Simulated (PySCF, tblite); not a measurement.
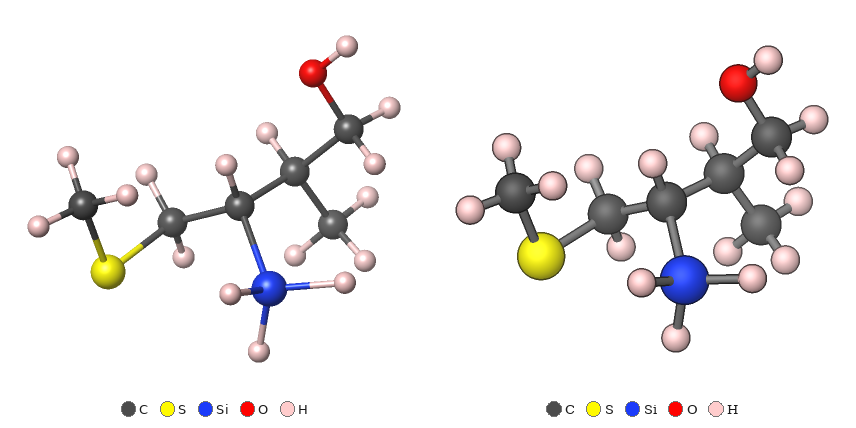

The same structure drawn twice, from different directions.

The computed structure is the end point of a GFN2-xTB optimisation. A GFN2-xTB frequency run at this geometry shows a minimum.

> Count the atoms of each element.

C6H16OSSi, 25 atoms: 6 carbon, 16 hydrogen, 1 oxygen, 1 sulfur and 1 silicon.

> What is the point group of this geometry?

C1.

> Name some functional groups or characteristic bonds that it holds.

Among them: alcohol, thioether, Si–H bond.

> How many bonds of each kind are drawn?

12 C–H, 4 C–C, 3 Si–H, 2 C–S, 1 C–Si, 1 C–O, 1 O–H.

> Does it have rings?

It has no ring.

The parts below concern this one geometry. Atoms keep their numbers from picture to picture.

## Geometry

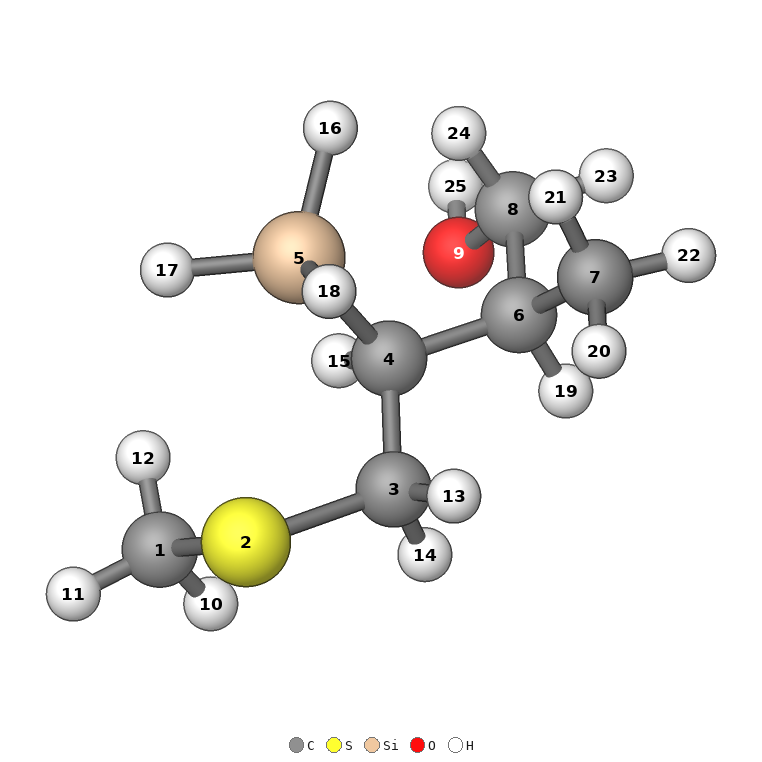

Atoms carry their numbers in the input. A GFN2-xTB frequency run at this geometry shows a minimum.

Give the bond lengths. Leave out bonds to hydrogen.

```tsv
bond	length (Å)	order
C1–S2	1.815	single
S2–C3	1.817	single
C3–C4	1.521	single
C4–Si5	1.914	single
C4–C6	1.536	single
C6–C7	1.524	single
C6–C8	1.531	single
C8–O9	1.413	single
```

## Charges

The questions are on Hirshfeld charges. A GFN2-xTB frequency run at this geometry shows a minimum. Properties computed with PBE0/pcSseg-1, gas phase (PySCF 2.14.0).

> Which atom carries the highest charge (most positive or least negative)?

Si5 (0.27 e).

> And the lowest?

O9 (−0.22 e).

Give the Hirshfeld charges atom by atom.

```
atom  value (e)
  C1      −0.12
  S2       0.02
  C3      −0.07
  C4      −0.12
 Si5       0.27
  C6      −0.02
  C7      −0.12
  C8       0.00
  O9      −0.22
 H10       0.05
 H11       0.05
 H12       0.04
 H13       0.04
 H14       0.04
 H15       0.03
 H16      −0.09
 H17      −0.08
 H18      −0.08
 H19       0.03
 H20       0.04
 H21       0.04
 H22       0.04
 H23       0.03
 H24       0.03
 H25       0.17
```

## NMR shielding

The questions are on isotropic NMR shieldings of the C atoms. A GFN2-xTB frequency run at this geometry shows a minimum. Method: GIAO PBE0/pcSseg-1 NMR shielding, non-relativistic, gas phase (PySCF 2.14.0).

List the isotropic NMR shieldings of the C atoms.

```tsv
atom	σ (ppm)
C1	167.6
C3	144.5
C4	162.5
C6	145.1
C7	172.5
C8	115.3
```

## Dipole moment

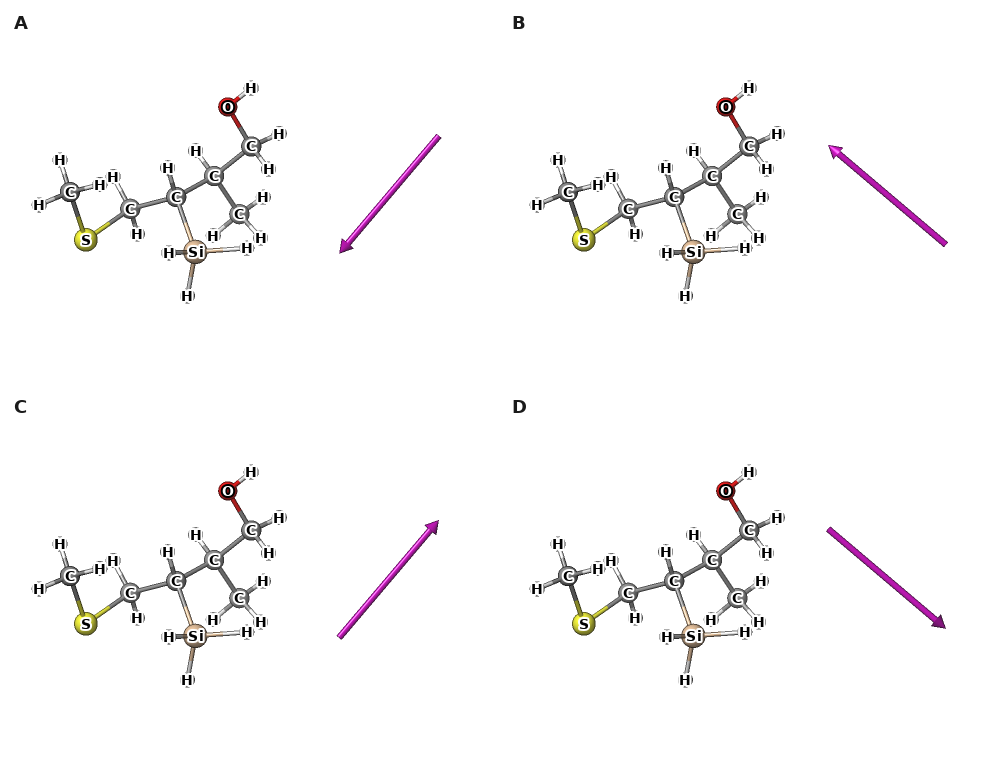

The same molecule four times, each with an arrow. A GFN2-xTB frequency run at this geometry shows a minimum. Level of theory: PBE0/pcSseg-1, gas phase (PySCF 2.14.0).

> Which arrow points along the dipole moment, from the negative to the positive end?

C. The dipole moment is 2.65 D.

## Quadrupole coupling

A GFN2-xTB frequency run at this geometry shows a minimum. Electric field gradients from the ground-state density, PBE0/pcSseg-1 (PySCF 2.14.0), non-relativistic apart from any core potentials.

Give the largest field-gradient component, the quadrupole coupling constant and the asymmetry for 33S at S2 (Q = −67.81 mb), 17O at O9 (Q = −25.6 mb).

| atom | V_zz (a.u.) | e²qQ/h (MHz) | η |
| --- | --- | --- | --- |
| S2 | −2.970 | 47.3 | 0.63 |
| O9 | −2.035 | 12.24 | 0.85 |

The geometry is semi-empirical. Around Si such bond lengths and angles can be off by a tenth of an ångström or more and by several degrees, and values that hang on the shape move with them.

Wall-clock with 25 atoms in the input: PBE0/pcSseg-1 NMR shielding in PySCF, 64 s, on one thread of Arm Neoverse V1. Time covers all that its run computed. The hosts were shared with other jobs.
